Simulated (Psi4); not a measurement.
CuPF$_{4}$: property calculation

The run: property calculation of CuPF$_{4}$, SMILES [F][Cu-][P+](F)(F)F. Method and program: PBE0/def2-TZVPP, RKS, dispersion D4 (Psi4 1.11).

The geometry was optimised with PBE0/def2-TZVP.

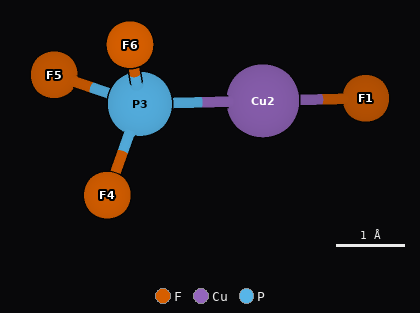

The structure (ball-and-stick view, seen at an oblique angle; atoms are numbered from 1 in the order of the input). Sticks mark near contacts. Bond lengths as drawn: Cu–F 1.75 Å, Cu–P 2.09 Å and F–P 1.55 Å.

## Input (job.in)
```
memory 3.3 GB

molecule {
  0 1
  F      1.92060803    -5.23904836     2.61531482
  Cu     0.87678568    -2.42377407     1.21181144
  P     -0.36206019     0.93203938    -0.46497278
  F     -2.56089826     0.77874480    -2.38273677
  F      1.55879729     2.46977189    -2.04032596
  F     -1.37449608     3.04770116     1.27731502
  units bohr
  symmetry c1
}

set {
  reference rks
  scf_type df
  dft_radial_points 99
  dft_spherical_points 590
}

energy_value, wavefunction = energy("pbe0-d4/def2-TZVPP", return_wfn=True)
oeprop(wavefunction, "DIPOLE", "MULLIKEN_CHARGES", "LOWDIN_CHARGES", "WIBERG_LOWDIN_INDICES", title="PBE0-D4")
```

Run on 2 threads of AMD EPYC (Zen 3), 128 GiB of memory available, shared host.

Command:
```bash
psi4 job.in job.out -n 2
```

## The program's output
```
Psi4 1.11 release

   => Loading Basis Set <=

    Name: DEF2-TZVPP
    Role: ORBITAL
    Keyword: BASIS

   => PBE0-D4(BJ,EEQ)ATM: Empirical Dispersion <=

        a1 =       0.400856
        a2 =       5.029288
       alp =      16.000000
        s6 =       1.000000
        s8 =       1.200655
        s9 =       1.000000
        ga =       3.000000
        gc =       2.000000
        wf =       6.000000

         ---------------------------------------------------------
                                   SCF
                              RKS Reference
                        2 Threads,   3147 MiB Core
         ---------------------------------------------------------

  ==> Geometry <==

    Molecular point group: c1
    Full point group: C1

    Geometry (in Bohr), charge = 0, multiplicity = 1:

       Center              X                  Y                   Z               Mass
    ------------   -----------------  -----------------  -----------------  -----------------
         F            1.712844817726    -4.629421080401     2.310544984545    18.998403162730
         CU           0.669022467726    -1.814146790401     0.907041604545    62.929597720000
         P           -0.569823402274     1.541666659599    -0.769742615455    30.973761998420
         F           -2.768661472274     1.388372079599    -2.687506605455    18.998403162730
         F            1.351034077726     3.079399169599    -2.345095795455    18.998403162730
         F           -1.582259292274     3.657328439599     0.972545184545    18.998403162730

  Running in c1 symmetry.

  Rotational constants: A =      0.15884  B =      0.03495  C =      0.03495 [cm^-1]
  Rotational constants: A =   4761.98906  B =   1047.85682  C =   1047.81190 [MHz]
  Nuclear repulsion =  559.772330458811211

  Charge       = 0
  Multiplicity = 1
  Electrons    = 80
  Nalpha       = 40
  Nbeta        = 40

  ==> Algorithm <==

  SCF Algorithm Type is DF.
  DIIS enabled.
  MOM disabled.
  Fractional occupation disabled.
  Guess Type is SAD.
  Energy threshold   = 1.00e-06
  Density threshold  = 1.00e-06
  Integral threshold = 1.00e-12

  ==> Primary Basis <==

  Basis Set: DEF2-TZVPP
    Blend: DEF2-TZVPP
    Number of shells: 76
    Number of basis functions: 230
    Number of Cartesian functions: 272
    Spherical Harmonics?: true
    Max angular momentum: 4

  ==> DFT Potential <==

   => LibXC <=

    Version 7.1.2

   => Composite Functional: PBE0-D4BJEEQATM <=

    PBE0-d4bjeeqatm Hyb-GGA Exchange-Correlation Functional

    Deriv               =              1
    GGA                 =           TRUE
    Meta                =          FALSE

    Exchange Hybrid     =           TRUE
    MP2 Hybrid          =          FALSE

   => Exchange Functionals <=

    0.7500   Perdew, Burke & Ernzerhof

   => Exact (HF) Exchange <=

    0.2500               HF

   => Correlation Functionals <=

    1.0000   Perdew, Burke & Ernzerhof

   => LibXC Density Thresholds  <==

    XC_HYB_GGA_XC_PBEH:  1.00E-15

   => Molecular Quadrature <=

    Radial Scheme          =       TREUTLER
    Pruning Scheme         =           NONE
    Nuclear Scheme         =       TREUTLER

    Blocking Scheme        =         OCTREE
    BS radius alpha        =              1
    Pruning alpha          =              1
    Radial Points          =             99
    Spherical Points       =            590
    Total Points           =         336589
    Total Blocks           =           2493
    Max Points             =            256
    Max Functions          =            201
    Weights Tolerance      =       1.00E-15

   => Loading Basis Set <=

    Name: (DEF2-TZVPP AUX)
    Role: JKFIT
    Keyword: DF_BASIS_SCF

  ==> Integral Setup <==

  DFHelper Memory: AOs need 0.251 GiB; user supplied 1.108 GiB.
  SCF_SUBTYPE=INCORE selected. In-core MEM_DF algorithm will be used.
  Using in-core AOs.

  ==> MemDFJK: Density-Fitted J/K Matrices <==

    J tasked:                   Yes
    K tasked:                   Yes
    wK tasked:                   No
    Memory [MiB]:              1134
    Algorithm:                 Core
    Schwarz Cutoff:           1E-12
    Mask sparsity (%):      16.2684
    Fitting Condition:        1E-10

   => Auxiliary Basis Set <=

  Basis Set: (DEF2-TZVPP AUX)
    Blend: DEF2-UNIVERSAL-JKFIT
    Number of shells: 196
    Number of basis functions: 700
    Number of Cartesian functions: 904
    Spherical Harmonics?: true
    Max angular momentum: 6

  Cached 100.0% of DFT collocation blocks in 1.197 [GiB].

  Minimum eigenvalue in the overlap matrix is 1.3273005019E-03.
  Reciprocal condition number of the overlap matrix is 2.5571162341E-04.
    Using symmetric orthogonalization.

  ==> Pre-Iterations <==

  SCF Guess: Superposition of Atomic Densities via on-the-fly atomic UHF (no occupation information).

   -------------------------
    Irrep   Nso     Nmo
   -------------------------
     A        230     230
   -------------------------
    Total     230     230
   -------------------------

  ==> Iterations <==

                           Total Energy        Delta E     RMS |[F,P]|

   @DF-RKS iter SAD: -2378.53643681308313   -2.37854e+03   0.00000e+00
   @DF-RKS iter   1: -2377.49767893363833    1.03876e+00   1.90117e-02 ADIIS/DIIS
   @DF-RKS iter   2: -2335.45432433755195    4.20434e+01   4.08037e-02 ADIIS/DIIS
   @DF-RKS iter   3: -2379.80995624039679   -4.43556e+01   6.48659e-03 ADIIS/DIIS
   @DF-RKS iter   4: -2380.30607622371826   -4.96120e-01   6.17068e-03 ADIIS/DIIS
   @DF-RKS iter   5: -2380.81626407185422   -5.10188e-01   1.70170e-03 ADIIS/DIIS
   @DF-RKS iter   6: -2380.85421800248241   -3.79539e-02   7.23649e-04 ADIIS/DIIS
   @DF-RKS iter   7: -2380.86101345566112   -6.79545e-03   1.56965e-04 ADIIS/DIIS
   @DF-RKS iter   8: -2380.86132035961919   -3.06904e-04   8.87516e-05 DIIS
   @DF-RKS iter   9: -2380.86144525519830   -1.24896e-04   1.83688e-05 DIIS
   @DF-RKS iter  10: -2380.86145124817858   -5.99298e-06   3.21036e-06 DIIS
   @DF-RKS iter  11: -2380.86145147927027   -2.31092e-07   1.05013e-06 DIIS
   @DF-RKS iter  12: -2380.86145149252525   -1.32550e-08   1.36085e-07 DIIS
  Energy and wave function converged.

  ==> Post-Iterations <==

   Electrons on quadrature grid:
      Ntotal   =   79.9999994036 ; deviation = -5.964e-07

    Orbital Energies [Eh]
    ---------------------

    Doubly Occupied:

       1A   -323.394674     2A    -77.427618     3A    -38.998970
       4A    -34.167236     5A    -34.163880     6A    -34.163878
       7A    -24.864276     8A    -24.864265     9A    -24.864255
      10A    -24.661568    11A     -6.805833    12A     -4.943536
      13A     -4.943536    14A     -4.937504    15A     -4.415231
      16A     -2.898598    17A     -2.888759    18A     -2.888757
      19A     -1.375018    20A     -1.321522    21A     -1.321497
      22A     -1.085613    23A     -0.752736    24A     -0.639952
      25A     -0.639934    26A     -0.614939    27A     -0.565995
      28A     -0.565981    29A     -0.526612    30A     -0.526588
      31A     -0.509907    32A     -0.466142    33A     -0.385198
      34A     -0.385172    35A     -0.385025    36A     -0.352313
      37A     -0.352313    38A     -0.312055    39A     -0.312054
      40A     -0.303257

    Virtual:

      41A     -0.063937    42A     -0.063904    43A     -0.003384
      44A      0.051500    45A      0.105229    46A      0.105258
      47A      0.158254    48A      0.172738    49A      0.172755
      50A      0.183437    51A      0.203858    52A      0.203864
      53A      0.211701    54A      0.265657    55A      0.265673
      56A      0.310523    57A      0.358899    58A      0.367385
      59A      0.367401    60A      0.446539    61A      0.446595
      62A      0.509478    63A      0.517097    64A      0.517134
      65A      0.546771    66A      0.605826    67A      0.605865
      68A      0.629875    69A      0.659302    70A      0.659319
      71A      0.688857    72A      0.744608    73A      0.744668
      74A      0.747200    75A      0.843553    76A      0.843597
      77A      0.871103    78A      0.874461    79A      0.874481
      80A      0.911291    81A      0.911311    82A      0.955130
      83A      0.955226    84A      0.986183    85A      1.064089
      86A      1.122616    87A      1.122696    88A      1.149587
      89A      1.253397    90A      1.294777    91A      1.294858
      92A      1.359629    93A      1.400390    94A      1.400544
      95A      1.440867    96A      1.487912    97A      1.488065
      98A      1.740157    99A      1.871276   100A      1.871340
     101A      1.929819   102A      1.932665   103A      1.932746
     104A      2.048189   105A      2.054495   106A      2.054542
     107A      2.091115   108A      2.091210   109A      2.168952
     110A      2.276058   111A      2.276100   112A      2.457383
     113A      2.463455   114A      2.463619   115A      2.473962
     116A      2.505601   117A      2.527656   118A      2.527682
     119A      2.561908   120A      2.627828   121A      2.627915
     122A      2.972582   123A      2.972622   124A      3.091730
     125A      3.203637   126A      3.242330   127A      3.247467
     128A      3.247520   129A      3.330728   130A      3.330842
     131A      3.383544   132A      3.400434   133A      3.404844
     134A      3.418274   135A      3.418327   136A      3.439128
     137A      3.439316   138A      3.594561   139A      3.610329
     140A      3.610349   141A      3.625723   142A      3.652089
     143A      3.652125   144A      3.758926   145A      3.758967
     146A      3.777296   147A      3.777352   148A      3.943949
     149A      4.033491   150A      4.033692   151A      4.041159
     152A      4.242758   153A      4.339935   154A      5.541597
     155A      5.541628   156A      5.664292   157A      6.090545
     158A      6.090653   159A      6.594741   160A      6.594774
     161A      6.654438   162A      6.740882   163A      6.761853
     164A      6.761858   165A      6.784856   166A      6.787407
     167A      6.787415   168A      6.787805   169A      6.787816
     170A      6.793901   171A      6.808874   172A      6.808892
     173A      6.887354   174A      6.907141   175A      6.976615
     176A      6.976617   177A      6.987671   178A      6.987671
     179A      6.992138   180A      6.992149   181A      7.015128
     182A      7.015209   183A      7.021181   184A      7.057480
     185A      7.117460   186A      7.117492   187A      7.846978
     188A      8.006113   189A      8.006238   190A      8.201896
     191A      8.201922   192A      8.228662   193A      8.294393
     194A      8.294444   195A      8.320891   196A      8.382451
     197A      8.382455   198A      8.478650   199A      8.498145
     200A      8.498243   201A      8.514630   202A      8.514636
     203A      8.651526   204A      8.715193   205A      8.763867
     206A      8.764079   207A      8.854928   208A      9.233368
     209A      9.233476   210A     12.936653   211A     12.936658
     212A     12.939796   213A     12.939797   214A     12.940870
     215A     12.940872   216A     12.944556   217A     12.944560
     218A     12.968197   219A     13.117570   220A     13.117586
     221A     13.121595   222A     13.121598   223A     13.182550
     224A     13.182553   225A     13.385994   226A     15.369801
     227A     56.990727   228A     56.990894   229A     57.005387
     230A     57.071437

    Final Occupation by Irrep:
              A
    DOCC [    40 ]
    NA   [    40 ]
    NB   [    40 ]

  @DF-RKS Final Energy: -2380.86145149252525

   => Energetics <=

    Nuclear Repulsion Energy =            559.7723304588112114
    One-Electron Energy =               -4431.0354048821191100
    Two-Electron Energy =                1590.0007690577285757
    DFT Exchange-Correlation Energy =     -99.5947190490326761
    Empirical Dispersion Energy =          -0.0044270779133760
    VV10 Nonlocal Energy =                  0.0000000000000000
    Total Energy =                      -2380.8614514925257026

Computation Completed

Properties will be evaluated at   0.000000,   0.000000,   0.000000 [a0]

Properties computed using the SCF density matrix

 Multipole Moments:

 ------------------------------------------------------------------------------------
     Multipole            Electronic (a.u.)      Nuclear  (a.u.)        Total (a.u.)
 ------------------------------------------------------------------------------------

 L = 1.  Multiply by 2.5417464519 to convert [e a0] to [Debye]
 Dipole X            :          0.1200536           -0.7290763           -0.6090227
 Dipole Y            :         -0.3329610            1.9758504            1.6428894
 Dipole Z            :          0.1683584           -0.9875428           -0.8191844
 Magnitude           :                                                    1.9341813

 ------------------------------------------------------------------------------------

	total time  =         22 seconds =       0.37 minutes

Properties will be evaluated at   0.000000,   0.000000,   0.000000 [a0]

Properties computed using the PBE0-D4 density matrix

 Multipole Moments:

 ------------------------------------------------------------------------------------
     Multipole            Electronic (a.u.)      Nuclear  (a.u.)        Total (a.u.)
 ------------------------------------------------------------------------------------

 L = 1.  Multiply by 2.5417464519 to convert [e a0] to [Debye]
 Dipole X            :          0.1200536           -0.7290763           -0.6090227
 Dipole Y            :         -0.3329610            1.9758504            1.6428894
 Dipole Z            :          0.1683584           -0.9875428           -0.8191844
 Magnitude           :                                                    1.9341813

 ------------------------------------------------------------------------------------
  Mulliken Charges: (a.u.)
   Center  Symbol    Alpha    Beta     Spin     Total
       1     F     4.76488  4.76488  0.00000 -0.52976
       2    CU    14.45241 14.45241  0.00000  0.09517
       3     P     6.99084  6.99084  0.00000  1.01831
       4     F     4.59729  4.59729  0.00000 -0.19457
       5     F     4.59728  4.59728  0.00000 -0.19456
       6     F     4.59730  4.59730  0.00000 -0.19460

   Total alpha = 40.00000, Total beta = 40.00000, Total charge =  0.00000

  Lowdin Charges: (a.u.)
   Center  Symbol    Alpha    Beta     Spin     Total
       1     F     4.65840  4.65840  0.00000 -0.31680
       2    CU    14.57803 14.57803  0.00000 -0.15606
       3     P     7.33616  7.33616  0.00000  0.32769
       4     F     4.47580  4.47580  0.00000  0.04840
       5     F     4.47578  4.47578  0.00000  0.04844
       6     F     4.47583  4.47583  0.00000  0.04834

  Total alpha = 40.00000, Total beta = 40.00000, Total charge =  0.00000

  Wiberg Bond Indices using Orthogonal Lowdin Orbitals:

  Irrep: 1 Size: 6 x 6

                 1                   2                   3                   4                   5

    1     0.00000000000000     1.24367987711496     0.08024509207292     0.00356111769163     0.00355474332772
    2     1.24367987711496     0.00000000000000     1.32406228221132     0.09520434133562     0.09522938583724
    3     0.08024509207292     1.32406228221132     0.00000000000000     1.73167671402588     1.73165457185114
    4     0.00356111769163     0.09520434133562     1.73167671402588     0.00000000000000     0.06391184252620
    5     0.00355474332772     0.09522938583724     1.73165457185114     0.06391184252620     0.00000000000000
    6     0.00356260545271     0.09512454719000     1.73159827372930     0.06389536459660     0.06393931994484

                 6

    1     0.00356260545271
    2     0.09512454719000
    3     1.73159827372930
    4     0.06389536459660
    5     0.06393931994484
    6     0.00000000000000

  Atomic Valences:

 #  #
 Irrep: 1
      1:    1.334603435659945
      2:    2.853300433689144
      3:    6.599236933890569
      4:    1.958249380175931
      5:    1.958289863487137
      6:    1.958120110913447

    Psi4 run time: 0:00:22.28
```

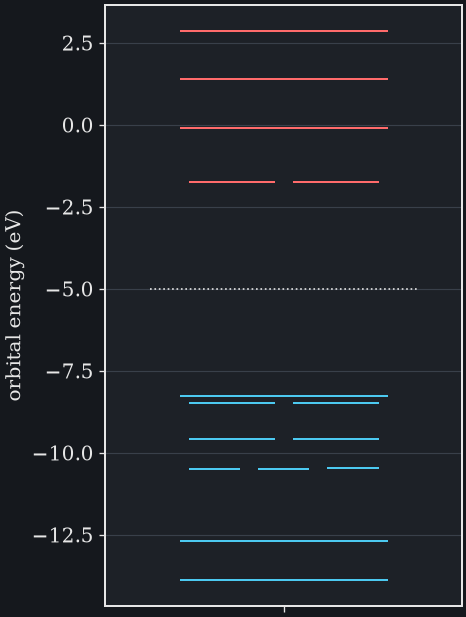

Orbital energies near the frontier; the dotted line parts filled from empty levels, and levels within 0.02 eV of each other stand side by side. Highest filled −8.25 eV, lowest empty −1.74 eV, 6.51 eV apart.

## Key numbers

- outcome: converged
- total energy: −2380.861451 hartree
- dispersion energy: −0.004427 hartree
- basis functions: 230
- HOMO: −8.25 eV
- LUMO: −1.74 eV
- dipole moment: 4.92 D
- wall time: 24 s (CPU time 74 s)
- peak memory: 1.8 GiB
